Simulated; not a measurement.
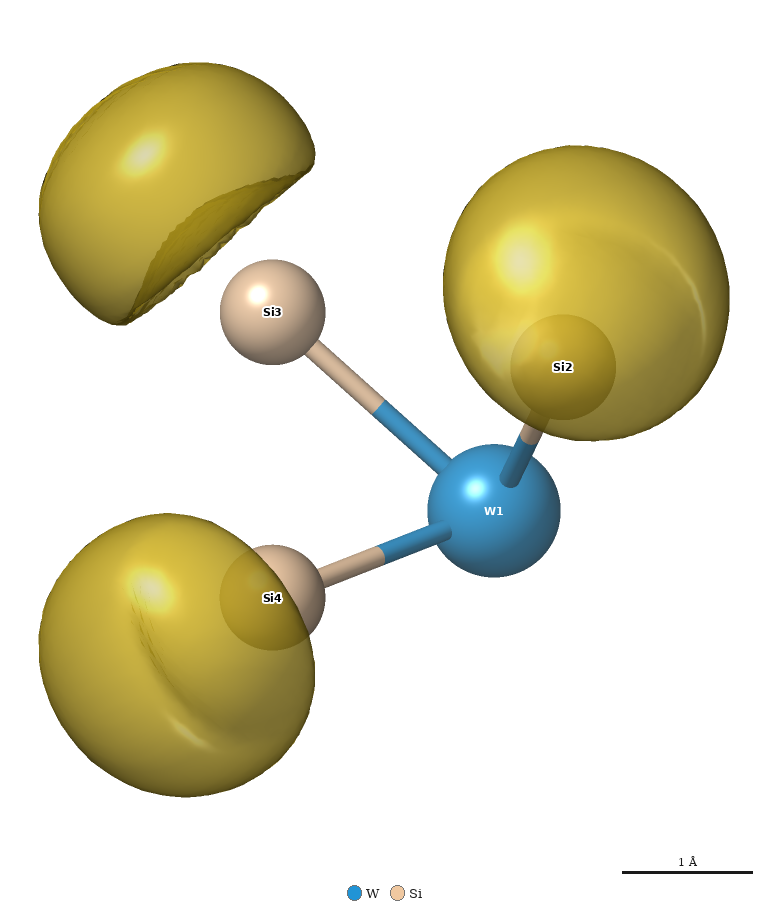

The picture shows: Si3W (charge −1, doublet). Isosurface of the ELF at 0.9 (yellow), seen at a tilt. Core shells and regions of very low density are left out.

Geometry: PBE0-D4/def2-SVPD; core potentials replace the inner electrons of W; the highest occupied orbital lies above zero, a sign that basis and functional describe the outermost electron poorly.

Theory: UKS PBE0-D4/def2-TZVPD.

Input

```
crystal:
  periodic: [false, false, false]
  atoms:
    - {symbol: W, position_ang: [0.260437, -1.165988, 0.234430]}
    - {symbol: Si, position_ang: [-1.742024, -0.087163, 0.183775]}
    - {symbol: Si, position_ang: [0.856830, 0.900065, 1.021939]}
    - {symbol: Si, position_ang: [0.624757, 0.353087, -1.440144]}
basis:
  gaussian: {orbitals: def2-TZVPD, initial_orbitals: start.molden}
total_charge: -1
magnetization: {spin_polarized: true, initial_magnetization: 1}
hamiltonian: {xc: pbe0, dispersion: d4}
scf: {omitted_lower_state_checks: [starts]}
output: {orbitals: {seedname: orbitals}}
```

Launched as:

```sh
dft run in.yaml --threads 4 --pin off --events-out ev --progress --plain --max-ram 3916MiB
```

Question: Identify the bonds, lone pairs and shells in this picture.

Answer: At this value the surface marks out three lobes on Si, pointing away from the bonds (non-bonding electrons).

Values along some short contacts:
Si–W (2.28 Å): the ELF peaks at about 0.70 in the valence shell of Si, 1.0 Å from its nucleus, and is about 0.60 at the midpoint.

Timing: the PBE0-D4/def2-TZVPD single point behind this (4 atoms in its input) took 15 s of wall time on 4 threads of Arm Neoverse V2. The host was shared with other jobs. The program was a development build.
